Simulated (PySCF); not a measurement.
**CH10BNOSi2 (SMILES COBN([SiH3])[SiH3]): density, localisation and related maps**

Input

```
{"job": {"kind": "sp", "xc": "wB97X", "basis": "ma-def2-SVP", "d3": "d3bj", "grid": 2}, "charge": 0, "multiplicity": 1}
C      2.854533    -0.235497     0.247880
O      1.513067     0.170606     0.305616
B      0.489802    -0.547362    -0.235520
N     -0.826414    -0.018360    -0.103337
Si    -2.236968    -0.854579    -0.741982
Si    -0.996154     1.522267     0.755248
H      2.966694    -1.187838    -0.296359
H      3.246339    -0.361002     1.269268
H      3.451484     0.537496    -0.260455
H      0.714497    -1.595236    -0.803879
H     -2.982604     0.032254    -1.685449
H     -1.781687    -2.081050    -1.455950
H     -3.167284    -1.234110     0.364590
H     -0.524042     1.419861     2.165194
H     -0.274396     2.621130     0.052959
H     -2.460692     1.829294     0.757614
```

Launched as:

```sh
OMP_NUM_THREADS=1 python redox_run.py task.json out
```

Geometry: PBE0-D3(BJ)/ma-def2-SVP.

All numbers below come from DFT single point, gas phase, functional wB97X (PySCF).

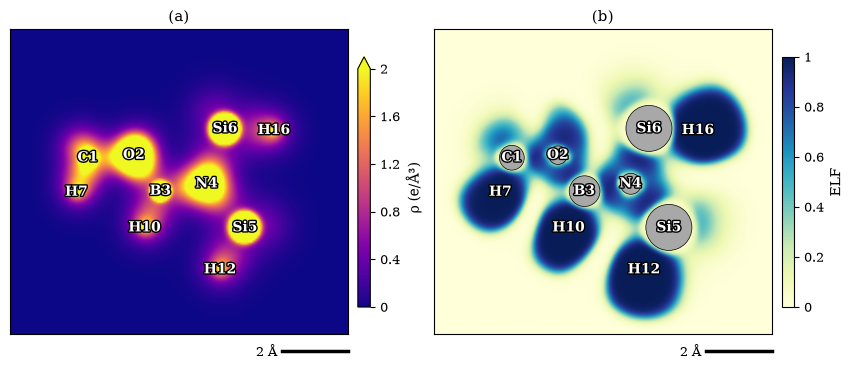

Figure 1. (a) electron density; (b) ELF on the plane of atoms B3, N4 and Si5. Grey discs cover the atomic cores in the ELF map.

Question: Describe what can be read from this map.

Answer: The section cuts through C, O, B, N, Si and H sites.
B–O (1.36 Å): ρ is about 2.1 e/Å³ halfway; the ELF peaks at about 0.90 between the atoms (a polar covalent bond).
C–O (1.40 Å): ρ is about 2.1 e/Å³ halfway, with its minimum of 1.7 e/Å³ about 0.5 Å from C; the ELF peaks at about 0.90 between the atoms, as expected for a polar covalent bond.
B–N (1.42 Å): the density is about 1.8 e/Å³ at the midpoint; the ELF peaks at about 0.95 between the atoms: a short, strongly polar bond.
Si–N (1.76 Å): ρ at the midpoint is about 1 e/Å³; the ELF peaks at about 0.90 between the atoms (a polar covalent bond).
C–H (1.10 Å): the density is about 2 e/Å³ at the midpoint; the ELF climbs to about 1 towards the hydrogen, as it does in any bond to H (a covalent bond by its length).
The ELF also peaks beside O2, away from the bonds: lone-pair regions.

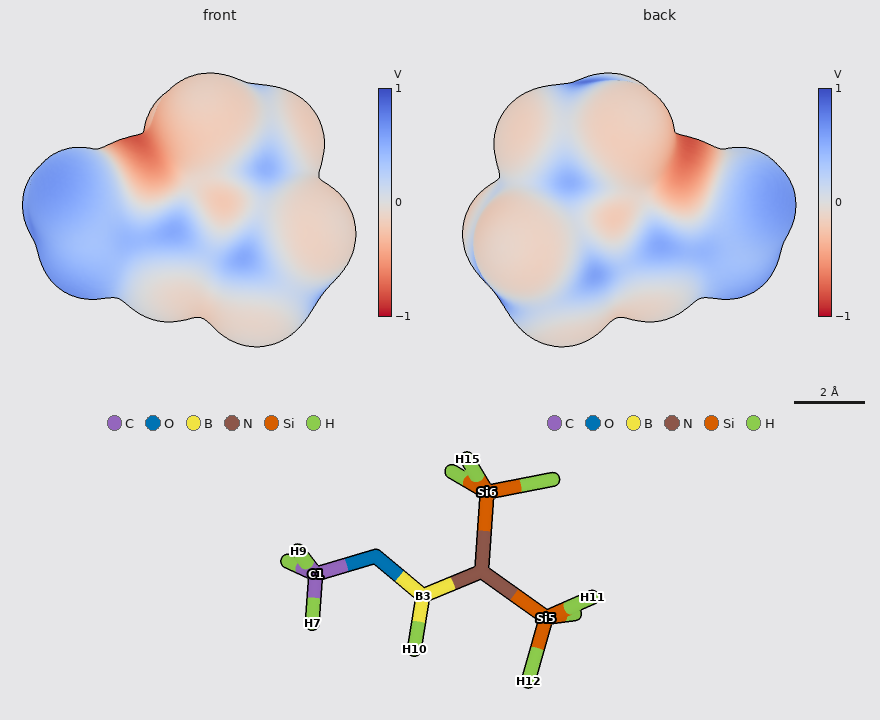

Figure 2. The molecular electrostatic potential painted on the density surface at 0.001 e/bohr³, seen from the front and from behind; red is negative and blue positive. The bare structure is drawn below in the same view.

Question: Where is the surface potential most negative and most positive?

Answer: The most negative region (about −0.8 V) lies over O2, the most positive (about +0.8 V) over Si5 and Si6.

Question: What dipole moment does the calculation give?

Answer: Its dipole moment is 1.43 D.

Timing: the PySCF run behind this (16 atoms in its input) took 7.5 s (wall time) on one thread of AMD EPYC 9R45, with a peak memory of 0.9 GiB. The host was shared, so the time is rough.
